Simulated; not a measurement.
AlBH2O2

```xyz
6

O    -0.9355    0.6442   -1.7393
Al   -0.0178   -0.7421   -1.4009
B     0.9735   -2.0969   -0.2566
O     0.4185   -1.1033    0.3897
H    -1.2737    1.2925   -1.1123
H     1.6242   -3.0726    0.0215
```

Method: RKS B3LYP-D4/def2-SVP.

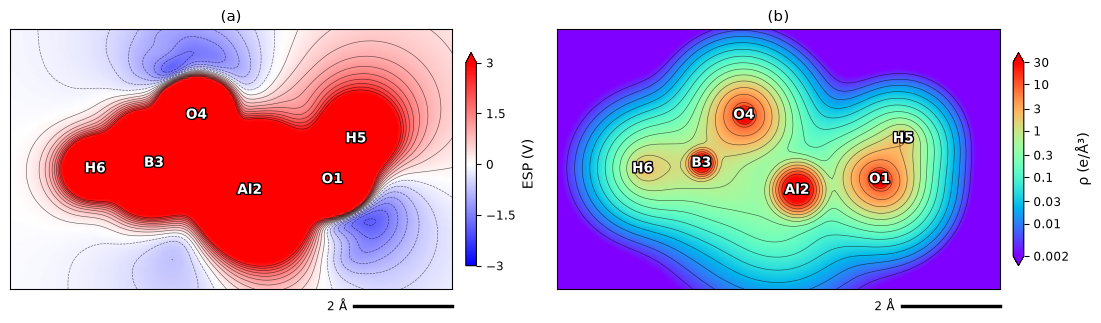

Figure 1. (a) molecular electrostatic potential; (b) electron density on the molecular plane.

### What do the fields say about this system?

The plane passes through O, Al, B and H nuclei. B–O (1.31 Å): ρ at the midpoint is about 2.4 e/Å³. Al–O (1.70 Å): ρ is about 0.84 e/Å³ halfway. Al–B (2.03 Å): the density is about 0.48 e/Å³ at the midpoint. O–H (0.96 Å): the density is about 3.6 e/Å³ at the midpoint. Al–O (1.88 Å): ρ is about 0.58 e/Å³ halfway. In this plane, outside the dense part of the molecule, the potential is most negative (−1.9 V) near O1.

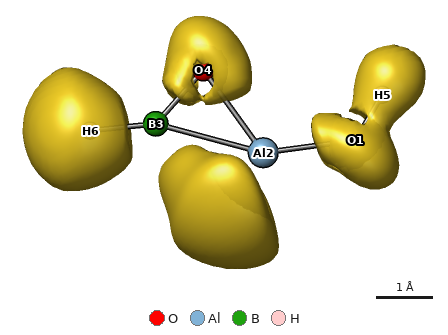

Figure 2. Isosurface of the electron localisation function at 0.8 (yellow), seen across its widest extent. Core shells and regions of very low density are left out.

### Identify the bonds, lone pairs and shells in this picture.

The surface consists of one region around a hydrogen nucleus, one region on O in which the atom's valence shell and bonds are merged, one lobe on Al, pointing away from the bonds (lone pairs) and one joined region spread over several atoms (H, O), in which their bonds and any lone pairs are merged. Along the contacts the grid gives the following. B–O (1.31 Å): the ELF peaks at about 0.90 between the atoms (a shared but strongly polarised pair). Al–O (1.70 Å): the ELF peaks at about 0.85 in the valence shell of O, 0.6 Å from its nucleus, and is about 0.35 at the midpoint.

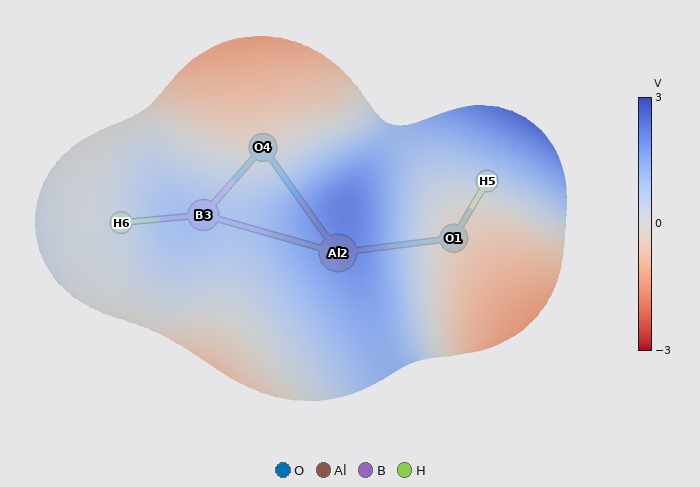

Figure 3. The electrostatic potential painted on the density surface at 0.002 e/bohr³, seen across its widest extent; red is negative and blue positive.

### Where is the surface potential most negative and most positive?

The most negative region (about −1.3 V, or −30 kcal/mol for a unit charge) lies over O1 and O4, the most positive (about +2.4 V, or +55 kcal/mol for a unit charge) over H5.

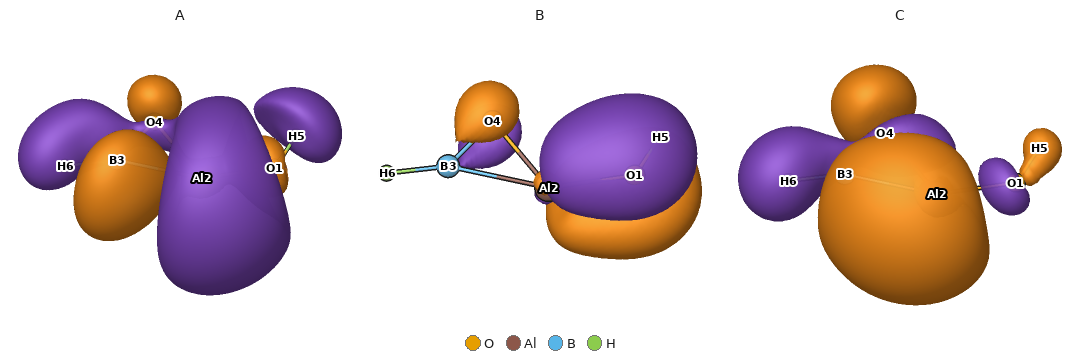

Figure 4. Three frontier orbitals at ±0.06 Å⁻³ᐟ² (orange and purple are the two phases), in no order.

### Order the three orbitals by energy and name them.

B is the HOMO−1 (−9.07 eV). By Hirshfeld shares it lies mainly on O1 (about 80 %); it changes sign across the molecular plane (π type). C is the HOMO (−6.01 eV). Its weight (Hirshfeld) is mainly on Al2 (about 45 %), O4 (about 25 %) and B3 (about 25 %); it is symmetric in the molecular plane (an in-plane orbital: σ, lone-pair or in-plane π type). A is the LUMO (−1.56 eV). It lies mainly on Al2 (about 50 %), B3 (about 25 %) and O1 (about 10 %); it is symmetric in the molecular plane (an in-plane orbital: σ, lone-pair or in-plane π type).

### What is the HOMO–LUMO gap?

4.45 eV between the orbital energies.

Run time: the B3LYP-D4/def2-SVP relaxation behind this (6 atoms in its input) needed 26 s on one thread of Intel Xeon Platinum 8488C (Sapphire Rapids), with a peak memory of 0.17 GiB. The command was `dft run input.yaml --threads 1 --pin off --max-ram 2048MiB --backend cpu --events-out ev --progress --plain --runs-dir out`. The host was shared, and the program was a development build.
